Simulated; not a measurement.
# WTe₂: electron bands

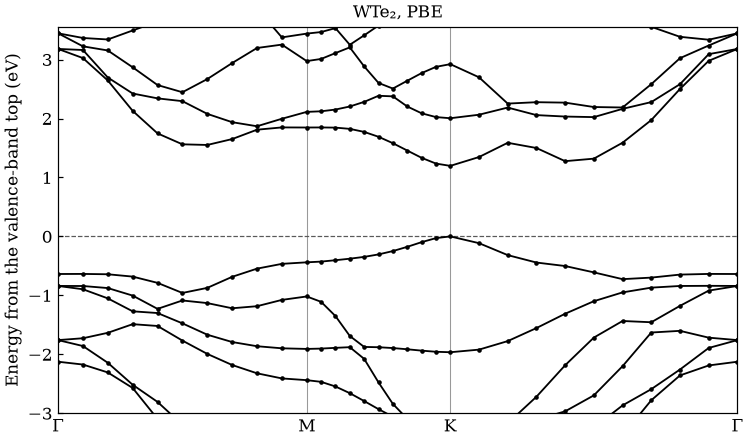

A single layer of WTe₂ with a hexagonal cell, 3.6 Å from its lowest to its highest nuclei, with a = 3.510 Å in the plane. The plot shows bands taken from a PBE calculation by the program (a plane-wave cutoff of 420 eV and 6 × 6 × 1 k-points). Dots are the computed points. Zero is the top of the valence band.

Both band edges lie at K on this path. The smallest gap on the path, 1.20 eV, is a vertical one to within 0.01 eV. Gaps from PBE tend to fall short of measured ones, often by a third or more. Spin–orbit coupling is left out.

The run (SCF and bands, PBE, Te2W, 3 atoms, k-mesh 6×6×1, cutoff 420 eV) took 4.5 s on 4 threads of Arm Neoverse V2, shared host.
